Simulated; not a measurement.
# Mo on the Ga site in GaN: how the atoms around it move

Mo on the Ga site in GaN, a crystal with space group F4̄3m: charge state +1, in a supercell of 54 atoms. The atoms were relaxed with r²SCAN.

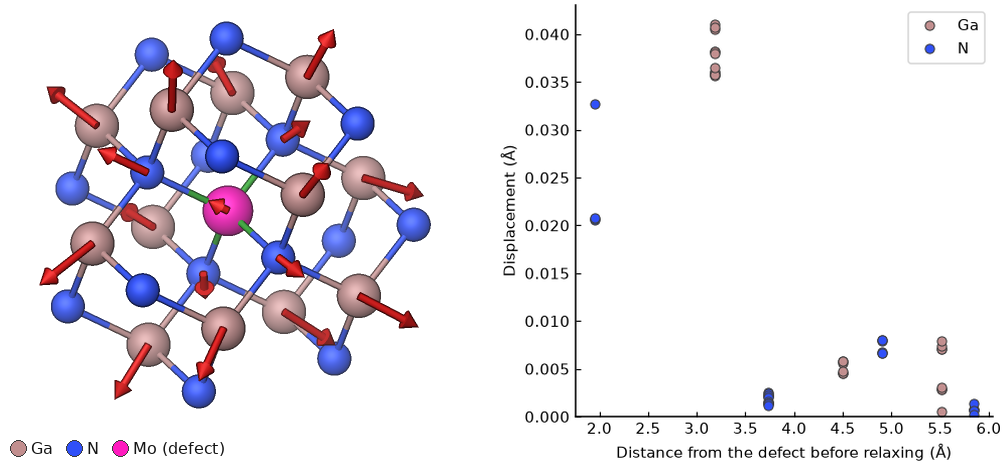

Left: the surroundings of the defect before relaxing, with arrows 37 times as long as the displacements. Right: how far each other atom moves.

The nearest neighbours of the Mo atom are four N. Their distance from it grows from 1.95 to 1.97 Å on average. The largest displacement of another atom is 0.04 Å; beyond 4.8 Å, half the shortest distance between a defect and its periodic image, no atom moves by more than 0.01 Å.

Run time: 2.5 min on 8 threads of Arm Neoverse V2, shared host (relaxation of atoms, r2SCAN, Ga26MoN27, 54 atoms, charge +1, k-mesh 2×2×2, cutoff 500 eV).
